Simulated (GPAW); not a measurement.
**A GW run on SbAs (buckled honeycomb monolayer) in GPAW, with inputs changed**

What do changed inputs do to GW on SbAs (buckled honeycomb monolayer)?

Calculated with GPAW 26.7.0; PBE and many-body steps on it, plane waves.

## Step 1: The starting structure

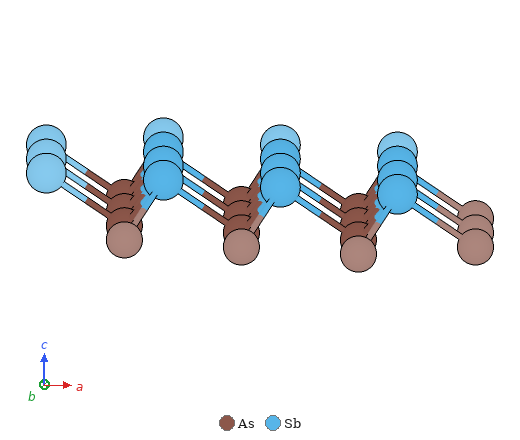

Start, viewed nearly edge on; arsenic brown, antimony blue. 3×3×1 cells are drawn. Some periodic images of atoms are drawn too.

The cell holds 2 atoms: 1 As and 1 Sb. Its edges and angles: a = 3.859 Å, b = 3.859 Å, c = 12.400 Å, α = 90.0°, β = 90.0°, γ = 120.0°. Vacuum lies along c.

Coordinates:

```xyz
2
Lattice="3.8594 0.0000 0.0000 -1.9297 3.3423 0.0000 0.0000 0.0000 12.4000" Properties=species:S:1:pos:R:3
As    0.0000    2.2282    5.4440
Sb    1.9297    1.1141    6.9559
```

The structure was relaxed with PBE. The runs that relaxed it are not among those shown. Spin-orbit coupling is left out unless a step names it.

## Step 2: Base

This step: GPAW 26.7.0; G0W0 on PBE, plane waves, PAW.

Now the one-shot GW correction: screening in the RPA, then the self-energy of the levels asked for.

run.py reads:

```python
import json
import numpy as np
from gpaw.mpi import world
from gpaw.response.g0w0 import G0W0

gw = G0W0('full.gpw',
    filename='gw',
    kpts=[0, 3],
    bands=(8, 12),
    ecut=24,
    nbands=42,
    truncation='2D',
    integrate_gamma='sphere',
    q0_correction=True,
    frequencies={'type': 'nonlinear', 'domega0': 0.15, 'omega2': 15.0},
    eta=0.1,
    nblocksmax=True)
gw.calculate()
res = {mode: {k: v for k, v in r.items() if k != 'sigma_eskwn'}
       for mode, r in gw.all_results.items()}

if world.rank == 0:
    with open('result.json', 'w') as f:
        json.dump(res, f, default=lambda x: x.tolist())
```

Started as:

```console
$ mpirun -n 4 gpaw python run.py
```

Numbers of over 12 decimals in the logs are rounded to 6 here.

Log:

```text
Using integrator: PointIntegrator
NonLinearFrequencyDescriptor(from 0.000 to 49.146 eV, 140 points)
Nonperiodic BCs:  [False False  True]
Using integrator: PointIntegrator
NonLinearFrequencyDescriptor(from 0.000 to 49.146 eV, 140 points)
Nonperiodic BCs:  [False False  True]
Applying analytical 2D correction to W:
    Evaluating Gamma point contribution to W on a 21x21x1 grid
  ___  _ _ _
 |   || | | |
 | | || | | |
 |__ ||_____|
 |___|

BZ k-points: Symmetries present (total): 6

  [... matrices ...]
36 k-points: 6 x 6 x 1 Monkhorst-Pack grid + [1/12,1/12,0.000000]
7 k-points in the irreducible part of the Brillouin zone
       k-points in crystal coordinates                weights
   0:     0.00000000    0.00000000    0.00000000          1/36
   1:     0.16666667    0.00000000    0.00000000          6/36
   2:     0.33333333   -0.16666667    0.00000000          6/36
   3:     0.33333333    0.00000000    0.00000000          6/36
   4:     0.33333333    0.33333333    0.00000000          2/36
   5:     0.50000000    0.33333333    0.00000000         12/36
   6:     0.50000000    0.50000000    0.00000000          3/36

Distributing spins, k-points and bands (1 x 2 x 4) over 1 process
Number of blocks: 4

Quasi particle states:
k-points (IBZ indices): [0, 3]
Band range: (8, 12)
  [... matrices ...]
Computational parameters:
Plane wave cut-off: 24 eV
Number of bands: 42
Coulomb cutoff: 2D
Broadening: 0.1 eV

fxc modes: GW
Kernel: RPA
Using full-frequency real axis integration
Summing all q:

Calculating screened Coulomb potential
2D Coulomb truncation
NonLinearFrequencyDescriptor(from 0.000 to 49.146 eV, 140 points)
Removing empty qpoint cache files...

Calculating chi0 body with:
    Ground state adapter containing:
    Number of spins: 1
    Number of kpoints: 36
    Number of irreducible kpoints: 7
    Number of completely occupied states: 10
    Number of partially occupied states: 10
    Occupied states memory: 3.84521484375 M / cpu

    Linear response parametrization:
    q_c: [1.3877787807814457e-17, 1.3877787807814457e-17, 0.0]
    Number of frequency points: 140
    Planewave cutoff: 24.0
    Number of bands: 42
    Number of planewaves: 51
    Broadening (eta): 0.1
    comm.size: 4
    kncomm.size: 1
    blockcomm.size: 4

    Memory estimate of potentially large arrays:
        chi0_wGG: 1.389084 M / cpu
Integrating chi0 body.

Symmetries of q_c:
    Direct symmetries (Uq -> q): 6
    Indirect symmetries (TUq -> q): 6
In total 12 allowed symmetries.

  [... matrices ...]
7 groups of equivalent kpoints. 80.555556% reduction.

Integral kind: spectral function
Integrating chi0 head and wings.

Symmetries of q_c:
    Direct symmetries (Uq -> q): 6
    Indirect symmetries (TUq -> q): 6
In total 12 allowed symmetries.

  [... matrices ...]
7 groups of equivalent kpoints. 80.555556% reduction.

Integral kind: spectral function wings

Calculating chi0 body with:
    Ground state adapter containing:
    Number of spins: 1
    Number of kpoints: 36
    Number of irreducible kpoints: 7
    Number of completely occupied states: 10
    Number of partially occupied states: 10
[... the further q-points ...]

Results:
f:      Occupation numbers
eps:     KS-eigenvalues [eV]
vxc:     KS vxc [eV]
exx:     Exact exchange [eV]
sigma:   Self-energies [eV]
dsigma:  Self-energy derivatives
Z:       Renormalization factors
qp:      QP-energies [eV]

k-point 0 (0): (0.000, 0.000, 0.000)                GW
band       f     eps     vxc     exx   sigma  dsigma       Z      qp
                                                                   GW
   8   1.000  -1.532 -14.326 -15.514   1.436  -0.352   0.739  -1.349
   9   1.000  -1.532 -14.326 -15.514   1.436  -0.352   0.739  -1.349
  10   0.000   0.213 -12.950  -9.194  -2.175  -0.326   0.754   1.405
  11   0.000   1.790 -13.476  -9.219  -2.435  -0.390   0.720   3.102

k-point 1 (3): (0.333, 0.000, 0.000)                GW
band       f     eps     vxc     exx   sigma  dsigma       Z      qp
                                                                   GW
   8   1.000  -2.877 -13.516 -15.352   1.846  -0.369   0.730  -2.869
   9   1.000  -2.258 -12.713 -14.467   1.637  -0.383   0.723  -2.343
  10   0.000  -0.041 -11.168  -7.898  -2.045  -0.332   0.751   0.879
  11   0.000   1.977 -11.029  -6.981  -2.676  -0.369   0.730   2.979
```

Run time: 17 s. Hardware: 4 MPI ranks of Arm Neoverse V1, shared host; peak memory 1.5 GiB; 67 s of CPU time.

Numbers from this step:

| Property | Result |
| --- | --- |
| G0W0 gap on the points computed | 2.228 eV |
| least direct G0W0 gap on the computed points | 2.754 eV |
| Z at the valence top | 0.7394 |
| Z at the conduction bottom | 0.7506 |
| starting gap on the mesh | 1.491 eV |
| k of the valence top | 0, 0, 0 |
| k of the conduction bottom | 0.3333, 0, 0 |

The gap on the mesh goes from 1.49 eV to 2.23 eV, a correction of +0.74 eV.

## Step 3: Bands and relbands together

Edit run.py of step 2 so:

```diff
@@ -9,4 +9,4 @@
     bands=(8, 12),
-    ecut=24,
-    nbands=42,
+    ecut=32,
+    nbands=65,
     truncation='2D',
@@ -16,3 +16,4 @@
     eta=0.1,
-    nblocksmax=True)
+    nblocksmax=True,
+    relbands=(-1, 1))
 gw.calculate()
```

Started as:

```console
$ mpirun -n 4 gpaw python run.py
```

Log:

```text
Using integrator: PointIntegrator
NonLinearFrequencyDescriptor(from 0.000 to 58.382 eV, 150 points)
Nonperiodic BCs:  [False False  True]
Using integrator: PointIntegrator
NonLinearFrequencyDescriptor(from 0.000 to 58.382 eV, 150 points)
Nonperiodic BCs:  [False False  True]

--- the script ended with ---
ValueError: Use bands or relbands!
```

Elapsed: 13 s, on 4 MPI ranks; peak memory 0.68 GiB.

The run stopped with an error after 13 s.

The program's words: ValueError: Use bands or relbands!

The fault put into this input: bands and relbands together.

## Step 4: The runs together

Times are wall times on 4 MPI ranks of Arm Neoverse V1, shared host, good to a factor of about two.

| run | mesh | bands | screening cutoff (eV) | DFT gap (eV) | gap on the mesh (eV) | direct (eV) | time |
| --- | --- | --- | --- | --- | --- | --- | --- |
| base | 6×6×1 | 42 | 24 | 1.491 | 2.228 | 2.754 | 17 s |

## Step 5: Outcome

| Property | Result |
| --- | --- |
| base | 2.228 eV |
| known limits | not at the basis limit; no spin-orbit coupling |

What this shows: Bands and cutoff are finite, so the gap is not at the basis limit. The miss can reach some tenths of an eV and take either sign; the mesh is an error of its own. These stock PAW sets were not made for GW; the filled d or f shell of As lies in the frozen core, which bears on start and correction. In the G0W0 run levels were corrected at 2 k points alone, so a gap called «on the mesh» is the least over those, and an edge elsewhere would be missed. Mesh or cutoff lie under what a gap needs, so these runs test behaviour and cost; their gaps are not to be quoted. The many-body steps are scalar-relativistic: spin-orbit coupling is not in them.

[Paths, hosts, dates, memory and timing lines, banners, echoed tables and standing remarks are left out of the program output.]

[Logs are printed without paths, hosts, clocks, repeated set-up lines and the standing remarks that a program may print on its own settings, such as how far it seeks lower states.]

[Runs of the session that timed out or met a known fault of the program may be left out.]

[Hosts, paths, dates, database ids (printed as entryN), source tags and the programs' standing remarks are cut or masked in the printed files.]
